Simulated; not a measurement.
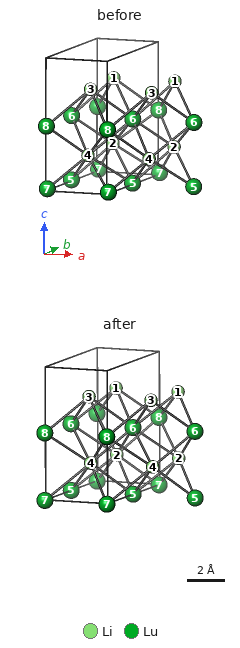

The structure of a crystal of LiLu (a generated structure, set up in P1) (coarse preliminary run) before (top) and after (bottom) a relaxation, at one scale.

A ball-and-stick model of the cell of the calculation, repeated 2 × 1 × 1 with one cell outlined, seen slightly off an axis.

Theory: DFT PBE, scalar-relativistic, plane waves, PAW.

The input:
```yaml
crystal:
  lattice:
    - [0.020475904, -3.6030621313, -0.0226842336]
    - [-7.1384236044, 0.040951808, -0.0215243134]
    - [-0.0215243134, -0.0453684673, -7.2770978295]
  atoms:
    - { symbol: Li, position: [0.4874948821, 0.7449414472, 0.7526606953] }
    - { symbol: Li, position: [0.475663494, 0.7447378206, 0.2601267387] }
    - { symbol: Li, position: [0.5144992654, 0.2575761995, 0.7395784069] }
    - { symbol: Li, position: [0.4775842997, 0.2549917291, 0.2418251973] }
    - { symbol: Lu, position: [1.0043857531, 0.4980369847, 1.010285871] }
    - { symbol: Lu, position: [1.0034455457, 0.5003820835, 0.4925428468] }
    - { symbol: Lu, position: [1.0239102975, 1.0034701639, 1.0158590091] }
    - { symbol: Lu, position: [1.0130164625, -0.0041364285, 0.4871212349] }
basis:
  ecutwfc: 420
kpoints:
  mp_grid: { grid: [6, 4, 4] }
hamiltonian:
  xc: pbe
scf:
  occupations: { method: gaussian, width: 0.2 }
  lower_state_search: "off"
output:
  forces: true
  stress: true
  eigenvalues: true
relax:
  adjacent_minimum: "off"
  f_tol: 0.025
  max_steps: 60
  cell: { stress_tol: 0.25 }
```

Command:
```bash
dft run input.yaml --threads 1 --pin off --max-ram 2048MiB --backend cpu --events-out ev --progress --plain --runs-dir out
```

Q: What changed between the two?

A: The run was cut off at its time limit before the relaxation converged, so the last structure is only a point on the way. The energy falls by 14.8 meV per atom in 1 geometry step. The largest force component goes from 0.41 to 0.26 eV/Å. The pressure goes from 0.89 to 0.01 GPa. The largest move relative to the cell is that of Lu7, 0.20 Å roughly along [−2 0 −1]. By element the largest moves are Lu 0.20 Å, Li 0.18 Å. Cell: a 3.603 → 3.646 Å (+1.2 %), b 7.139 → 7.195 Å (+0.8 %), c 7.277 → 7.276 Å (0.0 %), α 89.7° → 90.0°, β 89.3° → 89.9°, γ 90.7° → 90.1°. Volume +2.0 %. Some distances before and after: Li4–Lu7 2.939 → 3.248 Å, Li2–Lu8 2.959 → 3.238 Å, Li2–Lu6 2.937 → 3.201 Å, Li4–Lu5 2.977 → 3.240 Å. The space group stays P1 (No. 1). Cost: 5.1 min on 1 thread of Arm Neoverse V2, with other jobs on the host, peak memory 0.77 GiB.
